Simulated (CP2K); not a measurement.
# GeI2 (SMILES [I][Ge][I]): PM6

What is the energy difference between two shapes of GeI2 at PM6? 

The calculation is run with CP2K 2026.2.

4 further runs of the same task are left out: 1 that didn't finish, 3 set aside as unsound or not needed.

## (1) The system as given

The species is GeI2 (3 atoms), meant as a singlet with charge 0. SMILES: `[I][Ge][I]`. Geometry: a GFN2-xTB relaxation, a rough one for these elements and not checked as a minimum.

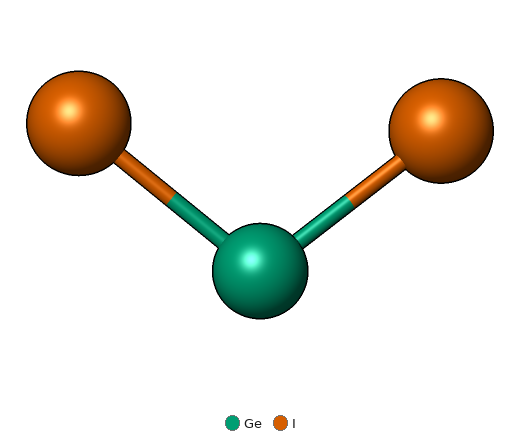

The structure, seen from a chosen angle (germanium teal, iodine orange).

## (2) Energy and gradient at PM6

Input file molecule.xyz:

```xyz
3

Ge     0.004880    -0.006910    -1.067230
I      2.009490    -0.019790     0.545320
I     -2.014370     0.026700     0.521920
```

Input file molecule.inp:

```
&global
   project_name molecule
   run_type ENERGY_FORCE
   print_level MEDIUM
&end

&force_eval
   method QUICKSTEP
   &dft
      charge 0
      multiplicity 1
      &qs
         method PM6
         eps_default 1.0E-10
         &se
            &coulomb
               cutoff [angstrom] 50
               rc_range [angstrom] 0
            &end
            &exchange
               cutoff [angstrom] 50
               rc_range [angstrom] 0
            &end
         &end
      &end
      &poisson
         periodic NONE
         poisson_solver ANALYTIC
      &end
      &scf
         scf_guess ATOMIC
         eps_scf 1.0E-06
         max_scf 150
         &diagonalization
            algorithm STANDARD
         &end
         &mixing
            method DIRECT_P_MIXING
            alpha 0.4
         &end
      &end
      &print
         &moments
            periodic F
            reference COM
            max_moment 1
         &end
         &mo ON
            energies T
            occupation_numbers T
            ndigits 6
            &each
               qs_scf 0
            &end
            add_last NUMERIC
         &end
         &hirshfeld OFF
         &end
      &end
   &end
   &subsys
      &cell
         abc [angstrom] 14 10 11.6
         periodic NONE
      &end
      &topology
         coord_file_name molecule.xyz
         coord_file_format XYZ
         &center_coordinates
         &end
      &end
   &end
   &print
      &forces ON
      &end
   &end
&end
```

On the command line:

```sh
$ OMP_NUM_THREADS=1 cp2k.psmp molecule.inp > molecule.out
```

The program printed:

```text
CP2K| version string:                                       CP2K version 2026.2
[...]
 GLOBAL| Method name                                                        CP2K
[...]
 GLOBAL| Run type                                                   ENERGY_FORCE
[...]
                             - Atoms:                                          3
[...]
                             - Spherical basis functions:                     22
[...]
 Number of electrons:                                                         18
[...]
     1 P_Mix/Diag. 0.40E+00    0.0     0.90025689       -20.1023525874 -2.01E+01
[...]
    15 DIIS/Diag.  0.20E-06    0.0     0.00000065       -21.2352781422 -1.42E-11
  *** SCF run converged in    15 steps ***
  Core-core repulsion energy [eV]:                            412.20887889846279
  Core Hamiltonian energy [eV]:                              -948.65414909446883
  Two-electron integral energy [eV]:                          -82.79206926561032
  Electronic energy [eV]:                                    -990.05018372727409
  Total energy [eV]:                                         -577.84130482881130
  Atomic reference energy [eV]:                               579.02419954234222
  Heat of formation [kcal/mol]:                                27.27820228272736
[...]
 SE_DIPOLE| Moment [Debye]          0.00998923       0.01004158       1.58172823
 SE_DIPOLE| Derivative [a.u.]       0.00000000       0.00000000       0.00000000
 ENERGY| Total FORCE_EVAL ( QS ) energy [hartree]            -21.235278142224832
 FORCES| Atomic forces [hartree/bohr]
 FORCES|   Atom     x               y               z               |f|
 FORCES|      1  2.71455930E-04  3.77608098E-05  6.37017165E-03   6.37606470E-03
 FORCES|      2 -1.45729848E-03 -4.37946198E-06 -3.31235528E-03   3.61876160E-03
 FORCES|      3  1.18584255E-03 -3.33813479E-05 -3.05781637E-03   3.27987467E-03
 FORCES| Sum    -1.11022302E-16 -8.67361738E-19  5.55111512E-17
 FORCES| Total atomic force                                       1.24129738E-16
[...]
```

It took 0.28 s on 1 thread of Arm Neoverse V1, shared host.

## (3) The distorted shape at the same level

Input file molecule.xyz:

```xyz
3

Ge    -0.025899     0.012588    -1.033254
I      2.009688     0.007417     0.529570
I     -1.975535     0.015580     0.507127
```

Input file mol.inp:

```
&FORCE_EVAL
 METHOD QUICKSTEP
 &DFT
  &QS
   METHOD PM6
   EPS_DEFAULT 1.0E-10
   &SE
    &COULOMB
     CUTOFF [angstrom] 50
     RC_RANGE [angstrom] 0
    &END COULOMB
    &EXCHANGE
     CUTOFF [angstrom] 50
     RC_RANGE [angstrom] 0
    &END EXCHANGE
   &END SE
  &END QS
  &POISSON
   PERIODIC NONE
   POISSON_SOLVER ANALYTIC
  &END POISSON
  &SCF
   SCF_GUESS ATOMIC
   EPS_SCF 1.0E-06
   MAX_SCF 150
   &DIAGONALIZATION
    ALGORITHM STANDARD
   &END DIAGONALIZATION
   &MIXING
    METHOD DIRECT_P_MIXING
    ALPHA 0.4
   &END MIXING
  &END SCF
  &PRINT
   &MOMENTS
    PERIODIC F
    REFERENCE COM
    MAX_MOMENT 1
   &END MOMENTS
   &MO ON
    ENERGIES T
    OCCUPATION_NUMBERS T
    NDIGITS 6
    &EACH
     QS_SCF 0
    &END EACH
    ADD_LAST NUMERIC
   &END MO
   &HIRSHFELD OFF
   &END HIRSHFELD
  &END PRINT
 &END DFT
 &SUBSYS
  &CELL
   ABC 14 10 11.6
   PERIODIC NONE
  &END CELL
  &TOPOLOGY
   COORD_FILE_NAME molecule.xyz
   COORD_FILE_FORMAT XYZ
   &CENTER_COORDINATES
   &END CENTER_COORDINATES
  &END TOPOLOGY
 &END SUBSYS
 &PRINT
  &FORCES ON
  &END FORCES
 &END PRINT
&END FORCE_EVAL

&GLOBAL
 PROJECT_NAME mol
 RUN_TYPE ENERGY_FORCE
 PRINT_LEVEL MEDIUM
&END GLOBAL
```

On the command line:

```sh
$ OMP_NUM_THREADS=1 cp2k.psmp -i mol.inp -o mol.out
```

The program printed:

```text
CP2K| version string:                                       CP2K version 2026.2
[...]
 GLOBAL| Method name                                                        CP2K
[...]
 GLOBAL| Run type                                                   ENERGY_FORCE
[...]
                             - Atoms:                                          3
[...]
                             - Spherical basis functions:                     22
[...]
 Number of electrons:                                                         18
[...]
     1 P_Mix/Diag. 0.40E+00    0.0     0.88804695       -20.0835570427 -2.01E+01
[...]
    15 DIIS/Diag.  0.28E-06    0.0     0.00000096       -21.2349762603 -1.64E-11
  *** SCF run converged in    15 steps ***
  Core-core repulsion energy [eV]:                            416.93933688671780
  Core Hamiltonian energy [eV]:                              -947.80021226717224
  Two-electron integral energy [eV]:                          -93.94442964856992
  Electronic energy [eV]:                                    -994.77242709145719
  Total energy [eV]:                                         -577.83309020473939
  Atomic reference energy [eV]:                               579.02419954234222
  Heat of formation [kcal/mol]:                                27.46763602906592
[...]
 SE_DIPOLE| Moment [Debye]          0.51908188      -0.00170351       0.99475328
 SE_DIPOLE| Derivative [a.u.]       0.00000000       0.00000000       0.00000000
 ENERGY| Total FORCE_EVAL ( QS ) energy [hartree]            -21.234976260332033
 FORCES| Atomic forces [hartree/bohr]
 FORCES|   Atom     x               y               z               |f|
 FORCES|      1  9.77138228E-03 -1.90318425E-05 -1.46778799E-03   9.88102604E-03
 FORCES|      2 -1.03013993E-03  4.08464803E-06 -3.06460552E-03   3.23311181E-03
 FORCES|      3 -8.74124235E-03  1.49471945E-05  4.53239351E-03   9.84642738E-03
 FORCES| Sum    -1.66533454E-16  2.16840434E-19  5.55111512E-17
 FORCES| Total atomic force                                       1.75541807E-16
[...]
```

It took 0.28 s on 1 thread of Arm Neoverse V1, shared host.

## (4) Outcome

At PM6:

| quantity | value |
| --- | --- |
| first shape: total energy | -21.23528 Eh |
| first shape: dipole moment | 1.58 D |
| first shape: HOMO energy | -8.78 eV |
| first shape: heat of formation | 27.3 kcal/mol |
| first shape: largest force on an atom | 0.328 eV/Å |
| distorted shape: total energy | -21.23498 Eh |
| distorted shape: dipole moment | 1.12 D |
| distorted shape: HOMO energy | -8.66 eV |
| distorted shape: heat of formation at this unrelaxed shape | 27.5 kcal/mol |
| distorted shape: largest force on an atom | 0.508 eV/Å |
| energy change with the atoms displaced | 0.008 eV |

With the atoms displaced the energy rises by 0.01 eV (0.8 kJ/mol). The first shape isn't relaxed at this level, so the change isn't measured from a minimum. The largest force (first shape) is 0.33 eV/Å: the shape isn't a stationary point for this species at this level.
